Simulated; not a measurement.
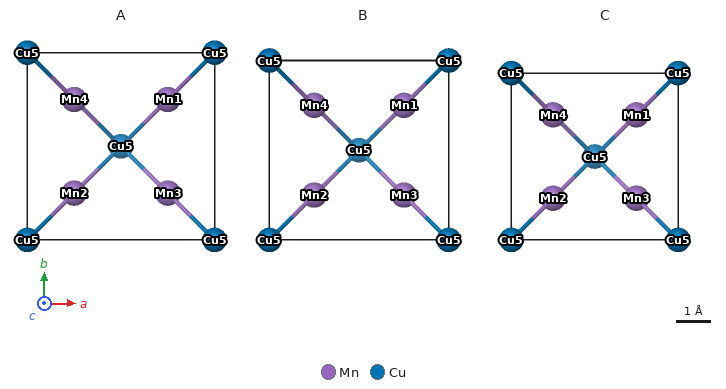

3 geometries from one relaxation of solid Mn4Cu (a generated structure, set up in Im-3m) (coarse preliminary run), in shuffled order. A ball-and-stick model of the conventional cell (2 times the calculation's cell), seen along the c axis. Lengths and directions refer to the drawn axes.

Computed with DFT PBE, scalar-relativistic, plane waves, PAW. Settings: plane-wave cutoff 420 eV; k-point mesh 6 × 6 × 6; occupations gaussian; smearing width 0.1 eV; collinear spin; cell and atoms relaxed; force threshold 0.04 eV/Å; at most 70 steps.

> Order the frames from highest to lowest energy.

C, B, A. They are steps 0, 2, 8, at +402 meV per atom, +75.7 meV per atom relative to the last. Over 6 accepted moves (8 points after the start) the energy falls by 402 meV per atom. All forces vanish by symmetry, so only the cell relaxes. Pressure: 26.04 GPa at the start and 0.09 GPa at the end. At 2 points the geometry stayed and the basis and grid were re-selected for the new cell (energy shift of 19.2 meV per atom at most each time). No atom moves by more than 0.005 Å relative to the cell. Cell: a = b = c 5.032 → 5.650 Å (+12.3 %). Volume +41.5 %. Some distances before and after: Mn1–Mn2 2.516 → 2.825 Å, Mn1–Cu5 2.179 → 2.446 Å. The space group stays Im-3m (No. 229).

The PBE cell relaxation behind this (5 atoms in its input) took 99 s of wall time on one thread of Arm Neoverse V2, with a peak memory of 0.46 GiB. The command was `dft run input.yaml --threads 1 --pin off --max-ram 2560MiB --backend cpu --events-out ev --progress --plain --runs-dir out`. The host was shared with other jobs. The program was a development build.
